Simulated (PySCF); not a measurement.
## NMR shielding calculation, with input and output: C$_{5}$H$_{14}$O$_{3}$Si$_{2}$

The run: NMR shielding calculation of C$_{5}$H$_{14}$O$_{3}$Si$_{2}$. Method and program: GIAO PBE0/6-31G* NMR shielding, non-relativistic, gas phase (PySCF 2.14.0).

The geometry comes from this level: GFN2-xTB. Figures and captions count atoms from 1; the log counts them from 0 in places.

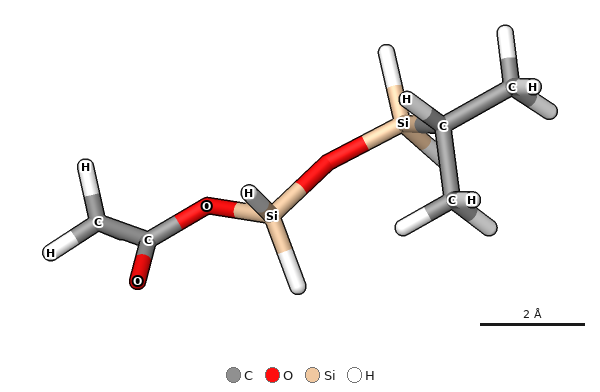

Figure 1. The structure as given in the input (stick view, seen at a tilt).

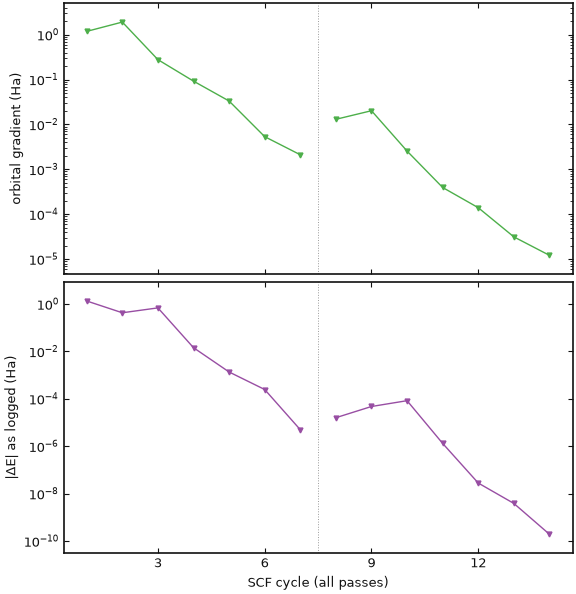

Figure 2. Convergence of the self-consistent field: orbital gradient and size of the energy change against the SCF cycle. The dotted line marks the change from a coarse to the final integration grid. The first 7 cycles use a coarse grid, the final grid takes over at cycle 8, and the field converges after 14 cycles in all.

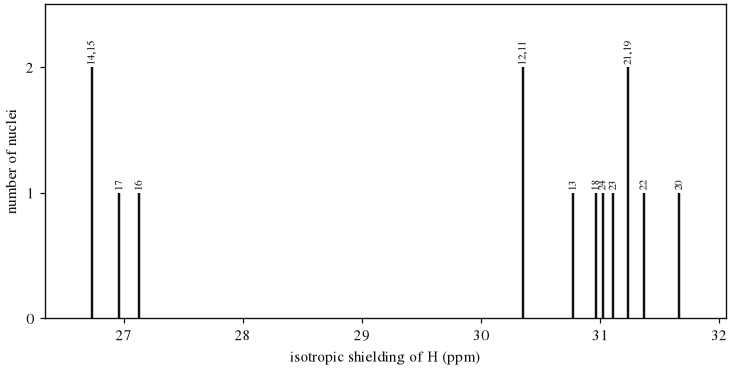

Figure 3. Isotropic shieldings of the hydrogen nuclei in this fixed geometry, labelled by atom number; shielding grows to the right, so chemical shift grows to the left. The least shielded is H14 (26.7 ppm), the most shielded H20 (31.7 ppm).

These pictures come from the run below.

**The input**
```
{"job": {"xc": "PBE0", "basis": "6-31G*", "kind": "nmr", "pop": false}, "charge": 0, "multiplicity": 1}
C      5.030814     0.676021     0.179212
C      3.892027    -0.123082    -0.391730
O      4.009033    -1.012581    -1.191438
O      2.715532     0.258837     0.082189
Si     1.301017    -0.455168    -0.391645
O      0.239064     0.383936     0.472063
Si    -1.260617     0.755632     0.981078
C     -2.541697     0.155650    -0.298021
C     -3.963137     0.535129     0.113677
C     -2.448677    -1.352548    -0.531601
H      5.018139     0.594361     1.263513
H      4.896164     1.723539    -0.080865
H      5.974854     0.312224    -0.214458
H      1.294512    -1.848453     0.027390
H      1.089547    -0.218509    -1.811834
H     -1.431181     0.077544     2.266755
H     -1.251902     2.213041     1.098176
H     -2.331251     0.648094    -1.255069
H     -4.053516     1.610667     0.243431
H     -4.227027     0.058106     1.054755
H     -4.682041     0.218390    -0.640605
H     -2.690140    -1.895923     0.379723
H     -1.443280    -1.630587    -0.841458
H     -3.147972    -1.664554    -1.306802
```

The first line tells a small driver script what to run in PySCF; the rest is the geometry in Å.

Launch command:
```bash
OMP_NUM_THREADS=1 python <driver script> task.json out
```

**The program's output**
```
coarse grid: 20616 points
cycle   1  E = -1002.8111627963  dE =  1.344e+00  |g| = 1.183e+00  |ddm| = 4.384e+00
cycle   2  E = -1002.3832667614  dE =  4.279e-01  |g| = 1.907e+00  |ddm| = 2.332e+00
cycle   3  E = -1003.0714023696  dE = -6.881e-01  |g| = 2.779e-01  |ddm| = 1.583e+00
cycle   4  E = -1003.0857815644  dE = -1.438e-02  |g| = 9.226e-02  |ddm| = 2.664e-01
cycle   5  E = -1003.0871385432  dE = -1.357e-03  |g| = 3.328e-02  |ddm| = 8.390e-02
cycle   6  E = -1003.0873857529  dE = -2.472e-04  |g| = 5.357e-03  |ddm| = 3.056e-02
cycle   7  E = -1003.0873907227  dE = -4.970e-06  |g| = 2.114e-03  |ddm| = 5.214e-03
final grid: 188728 points
cycle   8  E = -1002.9839953469  dE = -1.599e-05  |g| = 1.303e-02  |ddm| = 2.328e-02
cycle   9  E = -1002.9839478653  dE =  4.748e-05  |g| = 2.024e-02  |ddm| = 2.571e-02
cycle  10  E = -1002.9840313724  dE = -8.351e-05  |g| = 2.557e-03  |ddm| = 1.568e-02
cycle  11  E = -1002.9840326858  dE = -1.313e-06  |g| = 3.948e-04  |ddm| = 2.042e-03
cycle  12  E = -1002.9840327137  dE = -2.795e-08  |g| = 1.401e-04  |ddm| = 4.022e-04
cycle  13  E = -1002.9840327176  dE = -3.858e-09  |g| = 3.139e-05  |ddm| = 1.276e-04
cycle  14  E = -1002.9840327178  dE = -1.930e-10  |g| = 1.218e-05  |ddm| = 3.559e-05
converged SCF energy = -1002.9840327178

GIAO shielding tensors (ppm)
atom      isotropic    diamagn.    paramagn.     s11        s22        s33       span
  0 C      174.228     250.541     -76.313    153.419    167.318    201.947     48.529
  1 C       36.045     240.588    -204.543    -54.622     68.337     94.421    149.043
  2 O      -84.889     402.067    -486.956   -321.836   -189.712    256.881    578.717
  3 O      140.475     403.043    -262.567     21.950    163.345    236.131    214.181
  4 Si     430.429     885.543    -455.114    422.144    423.621    445.521     23.378
  5 O      296.403     398.222    -101.819    256.396    279.826    352.987     96.591
  6 Si     409.320     883.982    -474.662    372.715    407.219    448.026     75.311
  7 C      178.865     247.161     -68.295    173.546    176.360    186.690     13.144
  8 C      180.786     245.704     -64.918    169.115    175.152    198.092     28.978
  9 C      177.331     251.387     -74.057    168.810    169.980    193.201     24.391
 10 H       30.358      28.239       2.119     26.791     30.094     34.190      7.400
 11 H       30.343      28.342       2.002     26.860     29.980     34.190      7.330
 12 H       30.773      25.041       5.732     26.896     29.248     36.177      9.280
 13 H       26.707      33.828      -7.121     22.338     26.688     31.094      8.755
 14 H       26.756      34.356      -7.600     22.339     26.861     31.069      8.729
 15 H       27.130      32.209      -5.079     23.236     26.406     31.748      8.512
 16 H       26.965      31.811      -4.847     22.500     26.469     31.925      9.425
 17 H       30.966      33.347      -2.381     27.123     29.553     36.223      9.099
 18 H       31.257      28.545       2.713     26.146     29.433     38.193     12.046
 19 H       31.664      29.019       2.645     27.749     29.840     37.403      9.654
 20 H       31.213      29.126       2.087     26.973     29.006     37.661     10.688
 21 H       31.367      32.833      -1.466     28.484     28.873     36.745      8.261
 22 H       31.110      33.918      -2.808     25.485     30.910     36.934     11.449
 23 H       31.021      32.389      -1.368     26.835     28.875     37.354     10.519
```

**Key numbers**

```csv
quantity,value
outcome,converged
total energy,−1002.984033 hartree
HOMO,−7.71 eV
LUMO,0.52 eV
dipole moment,1.92 D
"isotropic shielding, C",36.0 to 180.8 ppm
"isotropic shielding, O",−84.9 to 296.4 ppm
"isotropic shielding, Si",409.3 to 430.4 ppm
"isotropic shielding, H",26.7 to 31.7 ppm
hardware,"1 CPU thread, shared host"
wall time,48 s
peak memory,0.89 GiB
```

Hardware: one thread of Intel Xeon Platinum 8375C. The machine was shared with other jobs.
